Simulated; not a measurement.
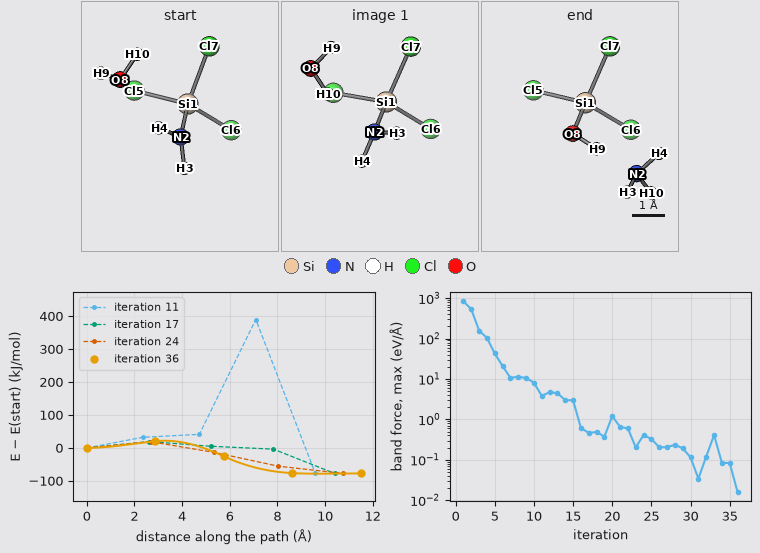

A nudged-elastic-band calculation for SiNH4OCl3. Images are numbered from 0 (start) to 4 (end). The plot follows the band through its iterations. A ball-and-stick model, seen from a free direction.

Level of theory: RKS PBE0-D4/6-31G*. Set-up: 3 movable images; no climbing image; force threshold 0.03 eV/Å; iteration limit 60; starting path through a guess of the saddle point.

**How did the profile develop, and is the result final?**

The run is converged, with reservations. The band converged in 36 iterations. The largest component of the band force went from 840 to 0.016 eV/Å. No image climbed, so unless symmetry puts the highest image on the saddle point, the true maximum along this path can be higher. So few images resolve the path coarsely. The first iteration put the highest image at 24085.4 kJ/mol. Forward barrier 20.5 kJ/mol, backward barrier 97.8 kJ/mol, with image 1 at the top; the reaction energy is −77.2 kJ/mol.

Cost: 4.8 min on 4 threads of Intel(R) Xeon(R) Platinum 8259CL CPU @ 2.50GHz (Skylake/Cascade Lake) (shared host), peak memory 0.33 GiB.
